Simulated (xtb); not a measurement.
# [C4BN4]− ([B(CN)4]-) at GFN1-xTB

Aim: a structure relaxation of [C4BN4]− ([B(CN)4]-). 

The results are computed with xtb 6.7.1.

3 further runs of the same task are left out: 1 that didn't finish, 2 set aside as unsound or not needed.

### 1 The molecule

[C4BN4]−: 9 atoms, total charge -1, spin state singlet. SMILES: `N#C[B-](C#N)(C#N)C#N`. The coordinates come from a GFN2-xTB relaxation. The run starts from this shape.

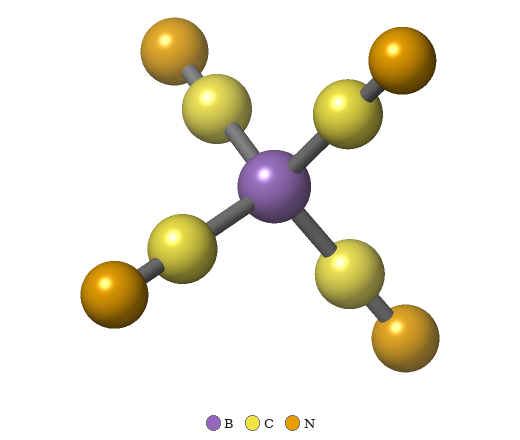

Viewed from a chosen angle; boron purple, carbon yellow, nitrogen amber.

### 2 A structure relaxation at GFN1-xTB

Contents of .CHRG:

```
-1
```

Contents of .UHF:

```
0
```

Contents of input.xyz:

```xyz
9
start
B      0.00054000    -0.00141000     0.00020000
C     -0.00001000    -0.01378000     1.55916000
N     -0.00142000    -0.01850000     2.70880000
C      1.46948000    -0.00262000    -0.52167000
N      2.55114000    -0.00241000    -0.91129000
C     -0.72969000     1.27971000    -0.50567000
N     -1.26537000     2.22635000    -0.87816000
C     -0.73970000    -1.26729000    -0.52910000
N     -1.28496000    -2.20005000    -0.92228000
```

Launch:

```
$ xtb --gfn 1 -o vtight --parallel 1 -- input.xyz | tee xtb.out
```

The log of the run:

```text
* xtb version 6.7.1
[...]
          :  # basis functions                  36          :
[...]
          :  # electrons                        40          :
[...]
          :  Hamiltonian                  GFN1-xTB          :
[...]
          :  net charge                         -1          :
          :  unpaired electrons                  0          :
[...]
   *** convergence criteria satisfied after 8 iterations ***
[...]
   *** GEOMETRY OPTIMIZATION CONVERGED AFTER 13 ITERATIONS ***
[...]
   *** convergence criteria satisfied after 3 iterations ***
[...]
         ::                     SUMMARY                     ::
         :::::::::::::::::::::::::::::::::::::::::::::::::::::
         :: total energy             -22.806023243984 Eh    ::
         :: gradient norm              0.000065729727 Eh/a0 ::
         :: HOMO-LUMO gap              5.838565282543 eV    ::
         ::.................................................::
         :: SCC energy               -23.237281980247 Eh    ::
         :: -> electrostatic           0.132352081481 Eh    ::
         :: repulsion energy           0.435921306929 Eh    ::
         :: dispersion energy         -0.004662570665 Eh    ::
         :: halogen bond corr.         0.000000000000 Eh    ::
         :: add. restraining           0.000000000000 Eh    ::
         :: total charge              -1.000000000000 e     ::
         :::::::::::::::::::::::::::::::::::::::::::::::::::::
[...]
        20        2.0000           -0.3001032              -8.1662 (HOMO)
        21                         -0.0855399              -2.3277 (LUMO)
[...]
     #   Z sym  total        # sym  WBO       # sym  WBO       # sym  WBO
 ---------------------------------------------------------------------------
     1   5 B    3.755 --     2 C    0.914     8 C    0.914     4 C    0.914
                             6 C    0.914
     2   6 C    3.891 --     3 N    2.874     1 B    0.914
     3   7 N    2.984 --     2 C    2.874
     4   6 C    3.891 --     5 N    2.874     1 B    0.914
     5   7 N    2.984 --     4 C    2.874
     6   6 C    3.891 --     7 N    2.874     1 B    0.914
     7   7 N    2.984 --     6 C    2.874
     8   6 C    3.891 --     9 N    2.874     1 B    0.914
     9   7 N    2.984 --     8 C    2.874
 ---------------------------------------------------------------------------
[...]
          | TOTAL ENERGY              -22.806023243984 Eh   |
          | GRADIENT NORM               0.000065729727 Eh/α |
          | HOMO-LUMO GAP               5.838565282543 eV   |
           -------------------------------------------------
[...]
```

Standard error:

```text
normal termination of xtb
```

Wall time 0.26 s (1 thread of Intel Xeon at 2.70GHz, shared host).

The path in brief:

| step | energy from the first frame kept (eV) |
| --- | --- |
| 0 | 0.0000 |
| 1 | -0.0126 |
| 2 | -0.0136 |
| 3 | -0.0132 |
| 4 | -0.0136 |
| 5 | -0.0136 |
| 6 | -0.0136 |
| 7 | -0.0136 |
| 8 | -0.0136 |
| 9 | -0.0136 |
| 10 | -0.0136 |
| 11 | -0.0136 |
| 12 | -0.0136 |

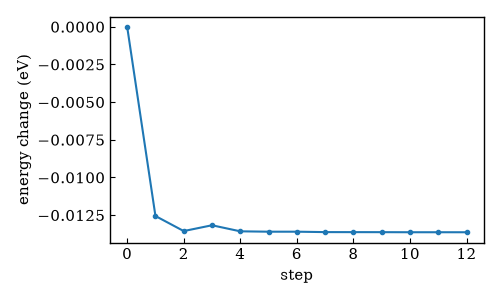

Energy along the run.

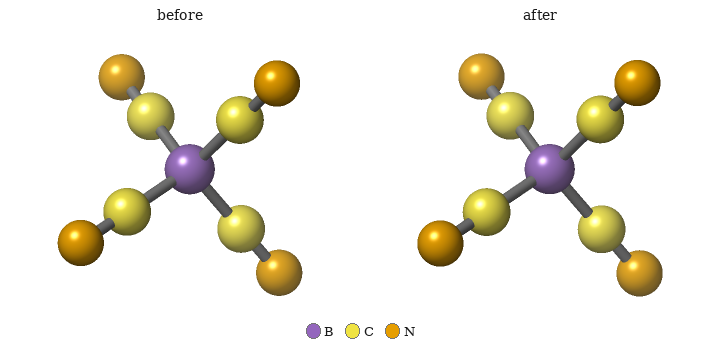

Before and after, at one scale.

After the run. Bond lengths: B1–C2 1.574 Å, C2–N3 1.152 Å, B1–C4 1.574 Å, C4–N5 1.152 Å, B1–C6 1.574 Å, C6–N7 1.152 Å, B1–C8 1.574 Å, C8–N9 1.152 Å. Angles: B1–C2–N3 180.0°, C2–B1–C4 109.5°, C2–B1–C6 109.5°, C2–B1–C8 109.5°, C4–B1–C6 109.5°, C4–B1–C8 109.5°, C6–B1–C8 109.5°, B1–C4–N5 180.0°, B1–C6–N7 180.0°, B1–C8–N9 180.0°.

### 3 Summary of results

At GFN1-xTB:

| quantity | value |
| --- | --- |
| total energy at the end | -22.80602 Eh |
| HOMO energy | -8.17 eV |
| LUMO energy | -2.33 eV |
| HOMO–LUMO gap | 5.84 eV |
| dispersion energy | -12.24 kJ/mol |

In words: At the final geometry: Bond lengths: B1–C2 1.574 Å, C2–N3 1.152 Å, B1–C4 1.574 Å, C4–N5 1.152 Å, B1–C6 1.574 Å, C6–N7 1.152 Å, B1–C8 1.574 Å, C8–N9 1.152 Å. Angles: B1–C2–N3 180.0°, C2–B1–C4 109.5°, C2–B1–C6 109.5°, C2–B1–C8 109.5°, C4–B1–C6 109.5°, C4–B1–C8 109.5°, C6–B1–C8 109.5°, B1–C4–N5 180.0°, B1–C6–N7 180.0°, B1–C8–N9 180.0°. The optimisation took 13 steps and changed the energy by -0.014 eV.
